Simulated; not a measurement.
**SbWSe3: a trial structure relaxed**

Aim: relax SbWSe3 from this start, cubic perovskite type (Pm-3m, No. 221), and see where it ends.

Computed with an electronic-structure code (DFT PBE, scalar-relativistic, plane waves, PAW, unless a step's input says otherwise).

1 further run of the same task is left out (set aside as unsound or not needed).

## Step 1: The structure to begin with

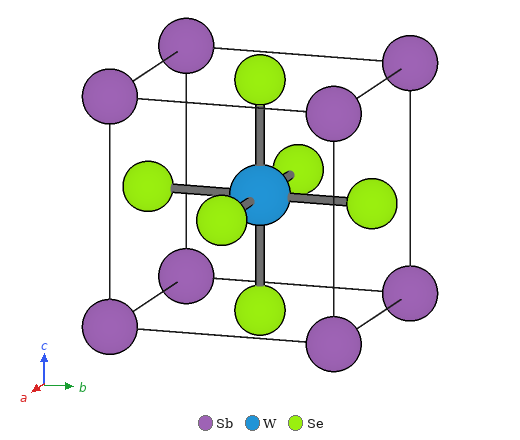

The starting structure, seen slightly off an axis (antimony purple, tungsten blue, selenium green). Atoms on the faces are drawn again on the opposite ones.

Coordinates:

```cif
data_structure
_symmetry_space_group_name_H-M 'P 1'
_symmetry_Int_Tables_number 1
_cell_length_a 4.8754
_cell_length_b 4.8754
_cell_length_c 4.8754
_cell_angle_alpha 90.000
_cell_angle_beta 90.000
_cell_angle_gamma 90.000
_cell_volume 115.89
loop_
_atom_site_label
_atom_site_type_symbol
_atom_site_fract_x
_atom_site_fract_y
_atom_site_fract_z
_atom_site_occupancy
Sb1 Sb 0.00000 0.00000 0.00000 1
W1 W 0.50000 0.50000 0.50000 1
Se1 Se 0.00000 0.50000 0.50000 1
Se2 Se 0.50000 0.00000 0.50000 1
Se3 Se 0.50000 0.50000 0.00000 1
```

## Step 2: Quick check of gap, pressure and forces

Input file input.yaml:

```yaml
crystal:
  lattice:
    - [4.8754288334, 0.0, 0.0]
    - [0.0, 4.8754288334, 0.0]
    - [0.0, 0.0, 4.8754288334]
  atoms:
    - { symbol: Sb, position: [0.0, 0.0, 0.0] }
    - { symbol: W, position: [0.5, 0.5, 0.5] }
    - { symbol: Se, position: [0.0, 0.5, 0.5] }
    - { symbol: Se, position: [0.5, 0.0, 0.5] }
    - { symbol: Se, position: [0.5, 0.5, 0.0] }
basis:
  ecutwfc: 420
kpoints:
  mp_grid: { grid: [4, 4, 4] }
hamiltonian:
  xc: pbe
scf:
  occupations: { method: gaussian, width: 0.1 }
  lower_state_search: "off"
output:
  forces: true
  stress: true
  eigenvalues: true
```

The run is started by

```bash
$ dft run input.yaml --threads 1 --pin off --max-ram 2560MiB --backend cpu --events-out ev --progress --plain --runs-dir out
```

Standard output, cut to the lines that bear on the results:

```text
[...]
SCF converged after 7 iterations
Free energy (F): -33274.556266 eV
[...]
E sigma→0 (E₀):  -33274.539075 eV
Entropy (-TS):   -0.034381 eV (-6.876 meV/atom)
Fermi energy:    11.165189 eV
[...]
--- Forces (eV/Å), atoms counted from 1 ---
  atom   1  Sb    -0.00000000     0.00000000     0.00000000
  atom   2  W      0.00000000     0.00000000    -0.00000000
  atom   3  Se     0.00000000     0.00000000    -0.00000000
  atom   4  Se     0.00000000    -0.00000000    -0.00000000
  atom   5  Se     0.00000000    -0.00000000    -0.00000000
[...]
--- Stress (GPa, compression-positive) ---
        4.281755       0.000000       0.000000
        0.000000       4.281755       0.000000
        0.000000       0.000000       4.281755
  P = ⅓ Tr σ = 4.2818 GPa (42.818 kbar)
--- Band table (eV; the first three rows and the last of 10) ---
[...]
```

Wall time 4 s (1 thread of Intel Xeon Platinum 8375C at 2.90GHz (Ice Lake), shared host); peak memory 0.47 GiB.

From the probe: pressure 4.3 GPa, largest force 0.00 eV/Å, gap on this mesh none (metal). Stress or forces are large, so a loose relaxation on a coarse mesh comes first.

## Step 3: Rough relaxation on the coarse mesh

input.yaml, as its differences from that of step 2:

```diff
@@ -24 +24,6 @@
   eigenvalues: true
+relax:
+  adjacent_minimum: "off"
+  f_tol: 0.04
+  max_steps: 70
+  cell: { stress_tol: 0.4 }
```

The run is started by

```bash
$ dft run input.yaml --threads 1 --pin off --max-ram 2560MiB --backend cpu --events-out ev --progress --plain --runs-dir out
```

Standard output:

```text
Warning: RAYON_NUM_THREADS=1 ignored (pool sized by the plan → 1); use --threads N
Engine: dft, x86_64-unknown-linux-gnu
Pseudopotentials: kind: paw
Pseudopotential: Sb, paw, valence charge 15, recommended cutoff 420 eV (normal), Sb.paw
Pseudopotential: W, paw, valence charge 14, recommended cutoff 420 eV (normal), W.paw
Pseudopotential: Se, paw, valence charge 16, recommended cutoff 420 eV (normal), Se.paw
Functional definition: PBE
  parameter kappa = 0.804
  parameter beta = 0.06672455060314922
  exchange = pbe_x(kappa = kappa, mu = beta*pi^2/3)
  correlation = pbe_c(beta = beta)
Crystal: 5 atoms, lattice volume = 115.888 Å³
Basis set: ecut = 420 eV, 2301 PW (Γ), exchange–correlation on 72×72×72 points (8 copies of the dense FFT grid, shifted against one another)
Bands: 47, of which v1, the nominal top of the filled ones, is band 39 counted from 1 (38 counted from 0)
Symmetry: 48 space group operations
Space group: Pm-3m (ITA 221), of the structure as read, at distance tolerance 4.9e-5 Å
k-points: 10 of 64
Non-local potential: Sb, projectors of the file, l = 0: 2, l = 1: 2, l = 2: 2, l = 3: 2
Non-local potential: W, projectors of the file, l = 0: 3, l = 1: 2, l = 2: 2, l = 3: 1
Non-local potential: Se, projectors of the file, l = 0: 2, l = 1: 2, l = 2: 3, l = 3: 1
PAW form: soft (Blöchl's): semilocal exchange-correlation on the pseudo side does not see the compensation charge
PAW one-centre angular grid: Sb, 590 points (default); XC on 64 Gauss nodes
PAW one-centre angular grid: W, 590 points (default); XC on 64 Gauss nodes
PAW one-centre angular grid: Se, 590 points (default); XC on 64 Gauss nodes
Initial density: superposition of atomic densities (neutral atoms: chi_scale 0, normalization atom), corrected by the library's trained network
Initial wavefunctions: pseudopotential atomic-orbital guess
Functional: x = pbe(κ = 0.804, μ = 0.2195149727645171), c = pbe(β = 0.06672455060314922)
SCF iter   1: F=—  HF=-33274.560271 eV  |F-HF|=—  |Δ(HF+E_count)|=         —  Δρ=3.93e-3  dr2=5.80e-2  ethr=1.77e-3  ⟨swp⟩=6.7  Hψ=1756  notcnv=0
preconditioner: auto → Kerker (q_TF=auto, 2.549 Å⁻¹)  [metal: Δε(μ)=0.082 eV  Ē_g=8.763 eV  σ=0.100 eV  W_gap=0.40  n_scr=26 (ndim 8)  ℏωp=18.6 eV  f_vac=0.001  D(μ)=6.35/eV (n_scr^D=56)]
SCF iter   2: F=—  HF=-33274.557998 eV  |F-HF|=—  |Δ(HF+E_count)|=   2.27e-3  Δρ=2.23e-3  dr2=1.79e-2  ethr=7.53e-5  ⟨swp⟩=1.5  Hψ=558  notcnv=0  defer=1
SCF iter   3: F=—  HF=-33274.556286 eV  |F-HF|=—  |Δ(HF+E_count)|=   1.71e-3  Δρ=4.02e-4  dr2=3.49e-4  ethr=2.33e-5  ⟨swp⟩=1.7  Hψ=462  notcnv=0  defer=1
SCF iter   4: F=—  HF=-33274.556260 eV  |F-HF|=—  |Δ(HF+E_count)|=   2.59e-5  Δρ=6.39e-5  dr2=9.25e-6  ethr=4.54e-7  ⟨swp⟩=2.0  Hψ=575  notcnv=0  defer=1
SCF iter   5: F=—  HF=-33274.556266 eV  |F-HF|=—  |Δ(HF+E_count)|=   5.83e-6  Δρ=2.25e-5  dr2=1.01e-6  ethr=1.20e-8  ⟨swp⟩=2.0  Hψ=823  notcnv=0  defer=1
SCF iter   6: F=—  HF=-33274.556266 eV  |F-HF|=—  |Δ(HF+E_count)|=   1.36e-7  Δρ=1.19e-5  dr2=2.53e-7  ethr=1.31e-9  ⟨swp⟩=2.1  Hψ=814  notcnv=0  defer=1
SCF iter   7: F=-33274.556266 eV  HF=-33274.556266 eV  |F-HF|=3.40e-9  |Δ(HF+E_count)|=   1.87e-8  Δρ=4.90e-6  dr2=5.02e-8  ethr=1.30e-10  ⟨swp⟩=9.0  Hψ=1999  notcnv=0
SCF 1 converged in 7 iterations: F = -33274.556266 eV  dr2 = 5.02e-8
relax step   1: F+E_penalty+E_count = -33274.55626594 eV  Δ(F+E_penalty+E_count) = +0.000e0 eV  max|allowed force component| = 3.231e-28 eV/Å  Δτ_max = 0.0000 Å  P = +4.282 GPa  Ω = 115.888 Å³  (7 SCF iters, dr2 threshold 1.00e-7 eV, accepted)
Crystal: 5 atoms, lattice volume = 123.326 Å³
Basis set: ecut = 420 eV, 2469 PW (Γ), exchange–correlation on 72×72×72 points (8 copies of the dense FFT grid, shifted against one another)
Initial density: handed on by an earlier stage of this run
Initial wavefunctions: those handed on with the density
iter 1 solved again at ethr=1.82e-4 eV; its pass at ethr=3.10e-3 eV (dr2=1.40e-1 eV) is discarded
SCF iter   1: F=—  HF=-33274.634734 eV  |F-HF|=—  |Δ(HF+E_count)|=         —  Δρ=6.34e-3  dr2=1.39e-1  ethr=1.82e-4  ⟨swp⟩=1.1  Hψ=2398  notcnv=0
preconditioner: auto → Kerker (q_TF=auto, 2.522 Å⁻¹)  [metal: Δε(μ)=0.091 eV  Ē_g=8.428 eV  σ=0.100 eV  W_gap=0.43  n_scr=26 (ndim 8)  ℏωp=18.0 eV  f_vac=0.010  D(μ)=5.94/eV (n_scr^D=56)]
SCF iter   2: F=—  HF=-33274.620363 eV  |F-HF|=—  |Δ(HF+E_count)|=   1.44e-2  Δρ=3.52e-3  dr2=4.47e-2  ethr=1.80e-4  ⟨swp⟩=1.0  Hψ=470  notcnv=0
SCF iter   3: F=—  HF=-33274.613692 eV  |F-HF|=—  |Δ(HF+E_count)|=   6.67e-3  Δρ=8.31e-4  dr2=8.17e-4  ethr=5.80e-5  ⟨swp⟩=2.0  Hψ=512  notcnv=0
SCF iter   4: F=—  HF=-33274.613780 eV  |F-HF|=—  |Δ(HF+E_count)|=   8.78e-5  Δρ=2.48e-4  dr2=2.18e-4  ethr=1.06e-6  ⟨swp⟩=2.0  Hψ=842  notcnv=0
SCF iter   5: F=—  HF=-33274.613675 eV  |F-HF|=—  |Δ(HF+E_count)|=   1.05e-4  Δρ=1.63e-4  dr2=7.81e-5  ethr=2.83e-7  ⟨swp⟩=2.0  Hψ=800  notcnv=0
SCF iter   6: F=—  HF=-33274.613677 eV  |F-HF|=—  |Δ(HF+E_count)|=   2.54e-6  Δρ=6.38e-5  dr2=9.68e-6  ethr=1.01e-7  ⟨swp⟩=1.9  Hψ=529  notcnv=0
SCF iter   7: F=-33274.613680 eV  HF=-33274.613679 eV  |F-HF|=9.02e-8  |Δ(HF+E_count)|=   2.29e-6  Δρ=1.53e-5  dr2=4.57e-7  ethr=6.49e-10  ⟨swp⟩=4.8  Hψ=2116  notcnv=0
SCF 2 converged in 7 iterations: F = -33274.613680 eV  dr2 = 4.57e-7
relax step   2: F+E_penalty+E_count = -33274.61367955 eV  Δ(F+E_penalty+E_count) = -5.741e-2 eV  max|allowed force component| = 8.362e-30 eV/Å  Δτ_max = 0.0000 Å  P = -1.436 GPa  Ω = 123.326 Å³  energy of the carried Pulay correction = -1.088e-3 eV  (7 SCF iters, dr2 threshold 5.00e-7 eV, accepted)
Crystal: 5 atoms, lattice volume = 121.369 Å³
Basis set: ecut = 420 eV, 2373 PW (Γ), exchange–correlation on 72×72×72 points (8 copies of the dense FFT grid, shifted against one another)
iter 1 solved again at ethr=1.35e-5 eV; its pass at ethr=3.10e-3 eV (dr2=1.04e-2 eV) is discarded
SCF iter   1: F=—  HF=-33274.624871 eV  |F-HF|=—  |Δ(HF+E_count)|=         —  Δρ=1.79e-3  dr2=1.02e-2  ethr=1.35e-5  ⟨swp⟩=2.0  Hψ=2108  notcnv=0
preconditioner: auto → Kerker (q_TF=auto, 2.529 Å⁻¹)  [metal: Δε(μ)=0.081 eV  Ē_g=8.487 eV  σ=0.100 eV  W_gap=0.42  n_scr=26 (ndim 8)  ℏωp=18.2 eV  f_vac=0.006  D(μ)=7.45/eV (n_scr^D=80)]
SCF iter   2: F=—  HF=-33274.623986 eV  |F-HF|=—  |Δ(HF+E_count)|=   8.85e-4  Δρ=9.57e-4  dr2=3.10e-3  ethr=1.32e-5  ⟨swp⟩=1.0  Hψ=470  notcnv=0
SCF iter   3: F=—  HF=-33274.623575 eV  |F-HF|=—  |Δ(HF+E_count)|=   4.11e-4  Δρ=1.52e-4  dr2=2.98e-5  ethr=4.02e-6  ⟨swp⟩=1.8  Hψ=484  notcnv=0
SCF iter   4: F=—  HF=-33274.623552 eV  |F-HF|=—  |Δ(HF+E_count)|=   2.32e-5  Δρ=4.34e-5  dr2=3.20e-6  ethr=3.86e-8  ⟨swp⟩=2.0  Hψ=619  notcnv=0
iter 5 did not close the SCF: its close was put off for the readings that it lacked (scf_convergence_deferred on its scf_iter line)
SCF iter   5: F=-33274.623553 eV  HF=-33274.623553 eV  |F-HF|=1.94e-7  |Δ(HF+E_count)|=   8.30e-7  Δρ=1.39e-5  dr2=4.37e-7  ethr=4.16e-9  ⟨swp⟩=2.0  Hψ=838  notcnv=0
SCF iter   6: F=-33274.623553 eV  HF=-33274.623553 eV  |F-HF|=7.47e-9  |Δ(HF+E_count)|=   3.31e-8  Δρ=7.35e-6  dr2=1.03e-7  ethr=5.67e-10  ⟨swp⟩=2.7  Hψ=1826  notcnv=0
SCF 3 converged in 6 iterations: F = -33274.623553 eV  dr2 = 1.03e-7
relax step   3: F+E_penalty+E_count = -33274.62355292 eV  Δ(F+E_penalty+E_count) = -9.873e-3 eV  max|allowed force component| = 2.616e-30 eV/Å  Δτ_max = 0.0000 Å  P = -0.117 GPa  Ω = 121.369 Å³  energy of the carried Pulay correction = -8.084e-4 eV  (6 SCF iters, dr2 threshold 5.00e-7 eV, accepted)
Initial wavefunctions: pseudopotential atomic-orbital guess (no wavefunctions were taken with the density)
iter 1 solved again at ethr=2.69e-7 eV; its pass at ethr=3.10e-3 eV (dr2=2.07e-4 eV) is discarded
SCF iter   1: F=—  HF=-33274.620086 eV  |F-HF|=—  |Δ(HF+E_count)|=         —  Δρ=5.82e-4  dr2=9.90e-6  ethr=2.69e-7  ⟨swp⟩=2.9  Hψ=2839  notcnv=0
preconditioner: auto → Kerker (q_TF=auto, 2.529 Å⁻¹)  [metal: Δε(μ)=0.084 eV  Ē_g=8.493 eV  σ=0.100 eV  W_gap=0.43  n_scr=26 (ndim 8)  ℏωp=18.2 eV  f_vac=0.006  D(μ)=7.07/eV (n_scr^D=80)]
SCF iter   2: F=—  HF=-33274.623229 eV  |F-HF|=—  |Δ(HF+E_count)|=   3.14e-3  Δρ=2.95e-4  dr2=2.39e-6  ethr=1.29e-8  ⟨swp⟩=2.0  Hψ=585  notcnv=0
SCF iter   3: F=—  HF=-33274.624299 eV  |F-HF|=—  |Δ(HF+E_count)|=   1.07e-3  Δρ=9.43e-6  dr2=1.16e-8  ethr=3.11e-9  ⟨swp⟩=2.0  Hψ=586  notcnv=0
SCF iter   4: F=—  HF=-33274.624300 eV  |F-HF|=—  |Δ(HF+E_count)|=   9.97e-7  Δρ=1.44e-6  dr2=3.60e-9  ethr=1.51e-11  ⟨swp⟩=2.1  Hψ=649  notcnv=0
iter 5 did not close the SCF: its close was put off for the readings that it lacked (scf_convergence_deferred on its scf_iter line)
SCF iter   5: F=-33274.624300 eV  HF=-33274.624300 eV  |F-HF|=2.91e-11  |Δ(HF+E_count)|=   2.79e-9  Δρ=4.17e-7  dr2=3.41e-10  ethr=4.67e-12  ⟨swp⟩=2.7  Hψ=806  notcnv=0
SCF iter   6: F=-33274.624300 eV  HF=-33274.624300 eV  |F-HF|=8.73e-11  |Δ(HF+E_count)|=  2.18e-11  Δρ=2.37e-7  dr2=1.08e-10  ethr=1.00e-12  ⟨swp⟩=2.7  Hψ=1548  notcnv=0
SCF 4 converged in 6 iterations: F = -33274.624300 eV  dr2 = 1.08e-10
relax step   4: F+E_penalty+E_count = -33274.62430028 eV  Δ(F+E_penalty+E_count) = -7.474e-4 eV  max|allowed force component| = 6.705e-30 eV/Å  Δτ_max = 0.0000 Å  P = -0.120 GPa  Ω = 121.369 Å³  stress off target by 1.20e-1 GPa  SCF on the basis re-selected at this cell (its energy is not comparable with the rows above)  (6 SCF iters)
basis re-selected at this cell: Δ(F+E_penalty+E_count) = -7.474e-4 eV, ΔP = -0.003 GPa vs the last step (what re-selecting the basis moved, of the pressure what is left beyond the Pulay correction that the steps carried, after the strain that the cell walked since its last selection, with what the two solves' SCF thresholds leave and, on support functions, any second-order correction that the steps lacked; it is no measure of the basis error at this ecutwfc). This SCF's stress stands 1.20e-1 GPa from its target on what of the cell is left free (relax.cell.stress_tol is 4.00e-1 GPa) and its largest allowed force component is 6.71e-30 eV/Å (relax.f_tol is 4.00e-2 eV/Å): within both
SCF converged after 6 iterations
Free energy (F): -33274.624300 eV
Harris-Foulkes:  -33274.624300 eV  (|F-HF|=8.73e-11)
Internal energy: -33274.588932 eV  (E = F + TS)
E sigma→0 (E₀):  -33274.606616 eV
Entropy (-TS):   -0.035368 eV (-7.074 meV/atom)
Fermi energy:    10.424000 eV
--- Per-component energies (eV) ---
  E_band       = -1476.448269
  E_kinetic    = 1009.626161
  E_local      = -9865.041863  (includes V_loc(G=0)·N_el)
  E_nonlocal   = -1424.194612
  E_hartree    = 4695.098092
  E_xc         = -714.971985
  E_vxc        = -625.629010  (∫ρ·V_xc dr)
  E_paw        = -18871.127960  (= ΣΔE_a)
  E_vpaw       = 38.597001  (= ΣTr[D̂ρ^β])
  E_aug_tail   = -0.001839  (compensation charges beyond the density's cutoff)
  E_ewald      = -8103.974926
  E_smearing   = -0.035368  (= −TS)
  E_closure    = -0.000000  (closes the sum)
  Σ components = -33274.624300   (vs F -33274.624300, Δ=0.00e0)
--- Forces (eV/Å), atoms counted from 1 ---
  atom   1  Sb     0.00000000     0.00000000    -0.00000000
  atom   2  W     -0.00000000    -0.00000000     0.00000000
  atom   3  Se     0.00000000    -0.00000000     0.00000000
  atom   4  Se     0.00000000     0.00000000    -0.00000000
  atom   5  Se    -0.00000000     0.00000000    -0.00000000
  max |Σ_I F_I| component: 8.55e-30 eV/Å
--- Stress (GPa, compression-positive) ---
       -0.119712      -0.000000      -0.000000
       -0.000000      -0.119712       0.000000
       -0.000000       0.000000      -0.119712
  P = ⅓ Tr σ = -0.1197 GPa (-1.197 kbar)
--- Band table (eV; the first three rows and the last of 10) ---
  k-point 0: bands = ["-64.4095", "-37.5770", "-37.5770", "-37.5767", "-37.5716", "-37.5716", "-37.5703", "-37.5703", "-37.5703", "-37.5703", "-37.5615", "-37.5615", "-37.5615", "-37.5585", "-37.5585", "-37.5585", "-28.6888", "-28.6888", "-28.6888", "-18.8586", "-18.8586", "-18.8570", "-18.8570", "-18.8570", "-4.2082", "-2.5822", "-2.5822", "2.1488", "5.5844", "5.5844", "5.5844", "8.7953", "8.7953", "8.7953", "8.8859", "8.8859", "8.8859", "9.0040", "9.0040", "9.0040", "11.0604", "11.0604", "12.4527", "12.4527", "12.4527", "13.4319", "14.9057"]
  k-point 1: bands = ["-64.4095", "-37.5788", "-37.5770", "-37.5768", "-37.5716", "-37.5714", "-37.5705", "-37.5703", "-37.5703", "-37.5703", "-37.5615", "-37.5611", "-37.5611", "-37.5590", "-37.5590", "-37.5585", "-28.6886", "-28.6886", "-28.6862", "-18.8586", "-18.8583", "-18.8571", "-18.8571", "-18.8570", "-3.9752", "-2.6113", "-2.5704", "1.9283", "5.2563", "5.7844", "5.7844", "7.4020", "7.4020", "7.9960", "8.4682", "8.9093", "9.0807", "9.0807", "10.4048", "10.4048", "10.9162", "11.0874", "12.0246", "12.0246", "12.3527", "15.2423", "16.0338"]
  k-point 2: bands = ["-64.4095", "-37.5807", "-37.5770", "-37.5768", "-37.5716", "-37.5712", "-37.5707", "-37.5703", "-37.5703", "-37.5703", "-37.5616", "-37.5601", "-37.5601", "-37.5600", "-37.5600", "-37.5585", "-28.6884", "-28.6884", "-28.6836", "-18.8586", "-18.8581", "-18.8571", "-18.8571", "-18.8570", "-3.6734", "-2.7091", "-2.5585", "1.8200", "4.4462", "6.3579", "6.3579", "6.4038", "6.4038", "8.1928", "8.5204", "8.9331", "9.2937", "9.2937", "9.7048", "10.6094", "10.6094", "11.1046", "12.2068", "12.2068", "12.4429", "17.1679", "17.7331"]
  k-point 9: bands = ["-64.4095", "-37.5809", "-37.5809", "-37.5809", "-37.5712", "-37.5712", "-37.5712", "-37.5707", "-37.5701", "-37.5701", "-37.5603", "-37.5603", "-37.5603", "-37.5596", "-37.5596", "-37.5596", "-28.6826", "-28.6826", "-28.6826", "-18.8577", "-18.8577", "-18.8573", "-18.8573", "-18.8573", "-2.5138", "-2.5138", "-2.5138", "1.8875", "2.9705", "4.7150", "4.7150", "4.7150", "5.0769", "5.0769", "10.3510", "10.3510", "10.3510", "10.4889", "10.4889", "10.4889", "13.7676", "13.7676", "13.7676", "15.7446", "15.7446", "15.7446", "17.8628"]
--- Relaxed structure (3 steps of the walk, 3 accepted, 1 SCFs on fresh bases) ---
  F+E_penalty+E_count = -33274.62430028 eV   max|allowed force component| = 6.705e-30 eV/Å   (the final SCF, on the basis selected at the relaxed cell)
  cell:  # Å, volume = 121.3695 Å³
    - [4.951116734714592, -2.4876595115001794e-34, 1.925929944387236e-34]
    - [3.209883240645393e-34, 4.951116734714592, 0.0]
    - [2.5679065925163143e-34, -6.419766481290786e-35, 4.951116734714592]
  atoms:
    - { symbol: Sb, position: [1.5801112150627762e-35, -1.1060778504941086e-34, 4.476981775812518e-35] }
    - { symbol: W, position: [0.5, 0.5, 0.5] }
    - { symbol: Se, position: [2.8573677804468552e-34, 0.5, 0.5] }
    - { symbol: Se, position: [0.5, -3.278730771107658e-34, 0.5] }
    - { symbol: Se, position: [0.5, 0.5, -6.386282827264581e-35] }
```

Wall time 13 s (1 thread of Intel Xeon Platinum 8375C at 2.90GHz (Ice Lake), shared host); peak memory 0.48 GiB.

The steps of the relaxation:

| step | E - E(step 1) (eV/cell) | largest force component (eV/Å) | pressure (GPa) | volume (Å³) |
| --- | --- | --- | --- | --- |
| 1 | 0.0000 | 0.0000 | 4.28 | 115.89 |
| 2 | -0.0574 | 0.0000 | -1.44 | 123.33 |
| 3 | -0.0673 | 0.0000 | -0.12 | 121.37 |
| 4 | -0.0680 | 0.0000 | -0.12 | 121.37 |

Step 1 is the start. Step 4 repeats the geometry before it on a plane-wave basis chosen anew for that cell, so its energy need not be comparable with the rows above.

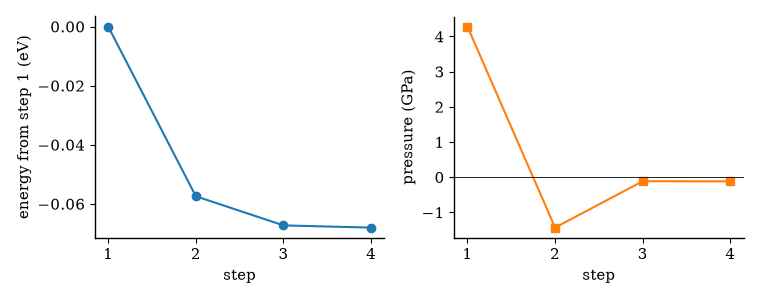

Energy and pressure along the relaxation.

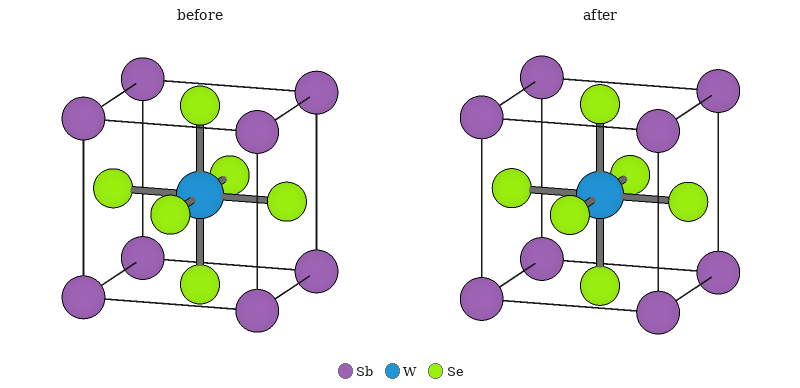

Before and after, at one scale. The change is too small to see at this scale.

|  | before | after | change |
| --- | --- | --- | --- |
| a (Å) | 4.875 | 4.951 | +1.6 % |
| b (Å) | 4.875 | 4.951 | +1.6 % |
| c (Å) | 4.875 | 4.951 | +1.6 % |
| volume (Å³/atom) | 23.18 | 24.27 | +4.7 % |
| shortest distance (Å) | 2.438 | 2.476 | +1.6 % |
| space group (0.01 Å) | Pm-3m | Pm-3m | same |

The run keeps the 48 symmetry operations of the start, so it could not have lowered the symmetry.

(Part 1 of 2 ends here.)
